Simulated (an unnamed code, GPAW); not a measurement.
# Ballistic transport through a B chain with an H atom bridging one bond, cheap and dear, part 3 of 3

Wanted: the zero-bias transmission of a B chain with an H atom bridging one bond on a ladder of levels.

GPAW 26.7.0 and the unnamed code; unnamed-code plane waves; Landauer transmission by layers, zero bias (the session's first sound run).

So far, transmission at the Fermi level (one spin): step 2 (plane-wave reference (PBE)) 1.91; step 3 (double-zeta polarised basis, PBE, GPAW) 1.91; step 4 (GPAW, szp: basis = "szp(dzp)", PBE, GPAW) 1.89; step 5 (minimal basis, PBE, GPAW) 1.86; step 6 (LDA in the dzp basis: xc = "LDA") 1.92.

### 9. Smearing 0.2: width = 0.2

Smearing helps the SCF of a metal converge, but it blurs occupations at band edges near the Fermi level.

This step: GPAW LCAO, PAW setups; Landauer transmission from Green's functions with principal layers (ASE), zero bias (GPAW 26.7.0).

File run.py:

```python
import json
import numpy as np
from ase import Atoms
from ase.transport.calculators import TransportCalculator
from gpaw import GPAW, FermiDirac
from gpaw.lcao.tools import get_lcao_hamiltonian
from scipy.linalg import eigh

# The junction with lead layers at both ends, along the third cell vector
device = Atoms(
    ['B', 'B', 'B', 'B', 'B', 'B', 'H', 'B', 'B', 'B', 'B', 'B', 'B'],
    positions=[
        [4.50000, 4.50000, 0.77500],
        [4.50000, 4.50000, 2.32500],
        [4.50000, 4.50000, 3.87500],
        [4.50000, 4.50000, 5.42500],
        [4.50000, 4.50000, 6.97500],
        [4.50000, 4.50000, 8.52500],
        [5.04772, 4.50000, 9.40000],
        [4.50000, 4.50000, 10.27500],
        [4.50000, 4.50000, 11.82500],
        [4.50000, 4.50000, 13.37500],
        [4.50000, 4.50000, 14.92500],
        [4.50000, 4.50000, 16.47500],
        [4.50000, 4.50000, 18.02500]],
    cell=[[9.0, 0.0, 0.0], [0.0, 9.0, 0.0], [0.0, 0.0, 18.8]],
    pbc=True)

# One principal layer of the lead: the first 4 atoms of the device
lead = Atoms(
    ['B', 'B', 'B', 'B'],
    positions=[
        [4.50000, 4.50000, 0.77500],
        [4.50000, 4.50000, 2.32500],
        [4.50000, 4.50000, 3.87500],
        [4.50000, 4.50000, 5.42500]],
    cell=[[9.0, 0.0, 0.0], [0.0, 9.0, 0.0], [0.0, 0.0, 6.2]],
    pbc=True)

settings = dict(mode='lcao', basis='dzp', xc='PBE', h=0.2,
                occupations=FermiDirac(0.2), maxiter=250,
                mixer=dict(beta=0.1, nmaxold=8, weight=100.0),
                convergence=dict(density=0.0001))
energies = np.arange(-2, 2 + 1e-9, 0.05)
eta = 0.0001
n1, n2 = 1, 1
# k and -k transmit alike, so half of the mesh across the current serves
mesh = [(i, j) for i in range(n1) for j in range(n2) if (i, j) <= (-i % n1, -j % n2)]
weights = np.array([1 if (i, j) == (-i % n1, -j % n2) else 2 for i, j in mesh]) / (n1 * n2)

# [... helper functions left out ...]
fermi_lead = ground_state(lead, (1, 1, 18), 'lead.txt')
fermi_device = ground_state(device, (1, 1, 4), 'device.txt')
# [... loop over the mesh left out, but for ...]
        # Shift the lead onto the potential of the device's first layer
        shift = ((H[:, 0, 0] - H0[:, 0, 0]) / S0[0, 0]).real.mean()
# [...]
kT = 8.617333e-5 * 300
bias = [0.1, 0.2, 0.5, 1.0, 1.5, 2.0]
# [... integrals and printing left out ...]
```

Run with:

```console
$ OMP_NUM_THREADS=1 OPENBLAS_NUM_THREADS=2 python run.py
```

Log:

```text
basis functions: device 161, principal layer 52
Fermi level: lead -4.8546 eV, device -4.8216 eV; lead shifted by -0.0061 eV
largest coupling past the next layer 9.55e-05 eV, largest misfit of the first layer 0.058 eV
  E-E_F (eV)   T (one spin)  [channel counts left out]
    -2.000    2.1452e-12
    -1.950    2.1230e-12
    -1.900    2.0980e-12
    -1.850    2.0713e-12
    -1.800    2.0437e-12
    -1.750    2.0162e-12
    -1.700    1.9905e-12
    -1.650    1.9706e-12
    -1.600    1.9677e-12
    -1.550    2.0208e-12
    -1.500    2.2951e-12
    -1.450    3.7787e-12
    -1.400    1.8891e-11
    -1.350    1.1108e-08
    -1.300    7.8780e-11
    -1.250    6.5065e-11
[...]
1.650    1.9788e+00
     1.700    1.9800e+00
     1.750    1.9812e+00
     1.800    1.9823e+00
     1.850    1.9834e+00
     1.900    1.9843e+00
     1.950    1.9852e+00
     2.000    1.9860e+00
conductance at 300 K: 1.9064 G0 a cell; thermopower -0.3492 uV/K
current from the zero-bias T(E) at 0.1 V: 14.77 uA
current from the zero-bias T(E) at 0.2 V: 29.534 uA
current from the zero-bias T(E) at 0.5 V: 73.733 uA
current from the zero-bias T(E) at 1.0 V: 146.49 uA
current from the zero-bias T(E) at 1.5 V: 215.34 uA
current from the zero-bias T(E) at 2.0 V: 268.05 uA
```

Numbers from this step:

* conductance: 1.906 G₀
* largest coupling past the next principal layer: 9.55e-5 eV
* largest misfit of the first principal layer: 0.05778 eV
* shift that aligns the lead: -0.006061 eV
* transmission at the Fermi level (one spin): 1.907

One spin. Table of transmission, zone mean by energy, zero at the Fermi level:

```
energy (eV)  transmission, zone mean
     -2.000                  2.1e-12
     -1.800                  2.0e-12
     -1.600                  2.0e-12
     -1.400                  1.9e-11
     -1.200                  1.4e-10
     -1.000                   1.6e-7
     -0.800                     1.25
     -0.600                     1.68
     -0.400                     1.82
     -0.200                     1.88
      0.000                     1.91
      0.200                     1.92
      0.400                     1.93
      0.600                     1.94
      0.800                     1.95
      1.000                     1.96
      1.200                     1.96
      1.400                     1.97
      1.600                     1.98
      1.800                     1.98
      2.000                     1.99
```

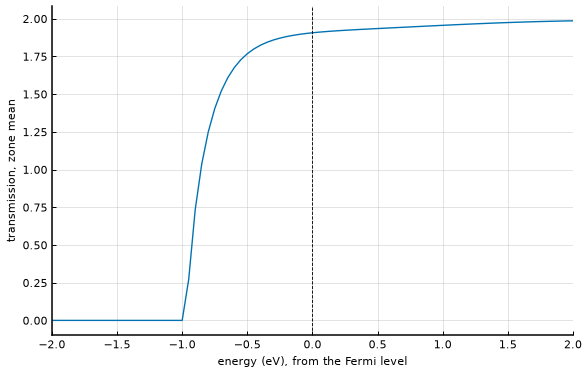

Transmission, zone mean against energy.

Not self-consistent under bias; the bias window is split evenly. Table of current through one cell, from the zero-bias transmission by bias:

```
bias (V)  current through one cell, from the zero-bias transmission (μA)
   0.100                                                            14.8
   0.200                                                            29.5
   0.500                                                            73.7
   1.000                                                             146
   1.500                                                             215
   2.000                                                             268
```

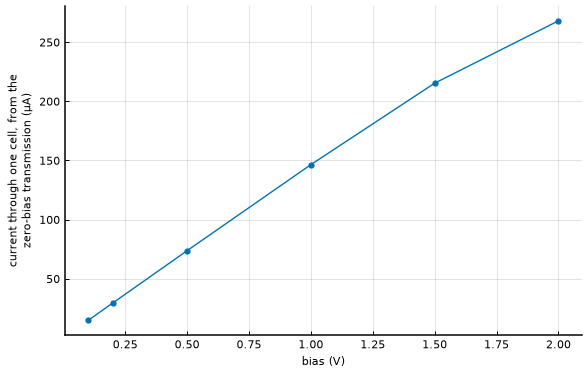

Current through one cell, from the zero-bias transmission against bias.

Transmission of the three most open eigenchannels against energy, zero at the Fermi level:

```
energy (eV)  channel 1  channel 2  channel 3
     -1.500    1.8e-12          0          0
     -1.000     1.4e-7     2.3e-8    1.6e-12
     -0.500      0.968      0.800    1.3e-12
      0.000      0.998      0.909    1.0e-12
      0.500      0.999      0.936          0
      1.000      0.999      0.957          0
      1.500      0.999      0.976          0
      2.000      0.997      0.989          0
```

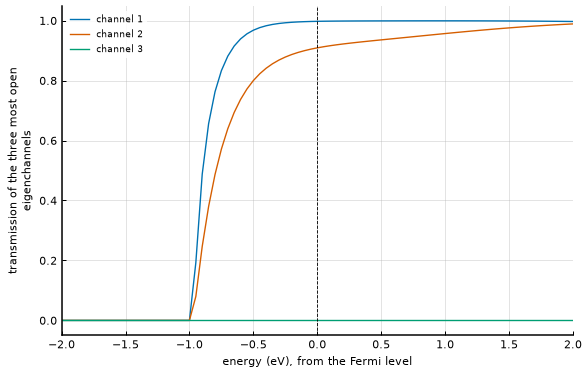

Transmission of the three most open eigenchannels, plotted against energy.

The conductance, 1.91 G₀, lies 0.3 % below that of the dzp run.

### 10. Another change of settings

A last run, with other settings again.

Edit run.py of step 9 so:

```diff
@@ -40,3 +40,3 @@
 settings = dict(mode='lcao', basis='dzp', xc='PBE', h=0.2,
-                occupations=FermiDirac(0.2), maxiter=250,
+                occupations=FermiDirac(1.0), maxiter=75,
                 mixer=dict(beta=0.1, nmaxold=8, weight=100.0),
```

Log:

```text
basis functions: device 161, principal layer 52
Fermi level: lead -4.6714 eV, device -4.6129 eV; lead shifted by -0.0102 eV
largest coupling past the next layer 9.56e-05 eV, largest misfit of the first layer 0.032 eV
  E-E_F (eV)   T (one spin)  [channel counts left out]
    -2.000    2.0832e-12
    -1.950    2.0575e-12
    -1.900    2.0396e-12
    -1.850    2.0468e-12
    -1.800    2.1489e-12
    -1.750    2.7468e-12
    -1.700    8.7365e-12
    -1.650    2.3890e-09
    -1.600    2.5714e-11
    -1.550    1.8585e-11
    -1.500    2.7786e-11
    -1.450    8.0401e-11
    -1.400    5.8126e-10
    -1.350    6.1205e-08
    -1.300    2.2911e-08
    -1.250    4.2990e-08
[...]
1.650    1.9852e+00
     1.700    1.9859e+00
     1.750    1.9866e+00
     1.800    1.9871e+00
     1.850    1.9877e+00
     1.900    1.9881e+00
     1.950    1.9886e+00
     2.000    1.9889e+00
conductance at 300 K: 1.8972 G0 a cell; thermopower -0.5482 uV/K
current from the zero-bias T(E) at 0.1 V: 14.698 uA
current from the zero-bias T(E) at 0.2 V: 29.392 uA
current from the zero-bias T(E) at 0.5 V: 73.389 uA
current from the zero-bias T(E) at 1.0 V: 146.07 uA
current from the zero-bias T(E) at 1.5 V: 216.9 uA
current from the zero-bias T(E) at 2.0 V: 283 uA
```

The run finished. A setting was moved off its sound value on purpose, so it serves as a test and not as the result.

The fault put into the input: a smearing of electronvolts (width = 1.0).

Side by side:

```
                                           quantity   this run  sound run  difference
                                   conductance (G₀)     1.8972     1.9126     -0.0155
largest coupling past the next principal layer (eV)   9.561e-5   9.547e-5      1.4e-7
   largest misfit of the first principal layer (eV)   0.032259   0.052822     -0.0206
                    shift that aligns the lead (eV)  -0.010201  -0.015275     0.00507
         transmission at the Fermi level (one spin)     1.8975     1.9130     -0.0155
```

### 11. Summary of results

- conductance: 1.91 G₀
- transmission at the Fermi level, mean of the spins: 1.91
- thermopower: about 0 (under 1.5 μV/K)

**Reading.** In the dzp basis the junction conducts 1.91 G₀ at 300 K, with T = 1.91 a spin at the Fermi level; the sz basis reaches that conductance within 10 %. Plane waves (PBE) give T = 1.91 there. At the Fermi level two eigenchannels carry the current (1.00 and 0.91). Measured against the first run (pw-pbe), the nearest curve is that of dzp (r.m.s. 0.024) and the farthest that of szp (0.20). The geometry was built from estimated bond lengths and not relaxed, so the numbers describe this model structure. The run had no spin polarisation, so a magnetic state, which chains and small molecules with open shells often have, wasn't tested. An evenly spaced straight chain is an idealisation: free chains tend to dimerise, zigzag or, where a band edge lies near the Fermi level, turn magnetic. The currents use the zero-bias T(E) throughout, which holds only while the bias is small against the distance to the nearest feature. The energy step is wider than the thermal energy, so the conductance and thermopower rest on interpolation of T(E).

[Logs are printed without paths, hosts, clocks, repeated set-up lines and the standing remarks that a program may print on its own settings, such as how far it seeks lower states.]

[Hosts, paths, dates, database ids (printed as entryN), source tags and the programs' standing remarks are cut or masked in the printed files.]
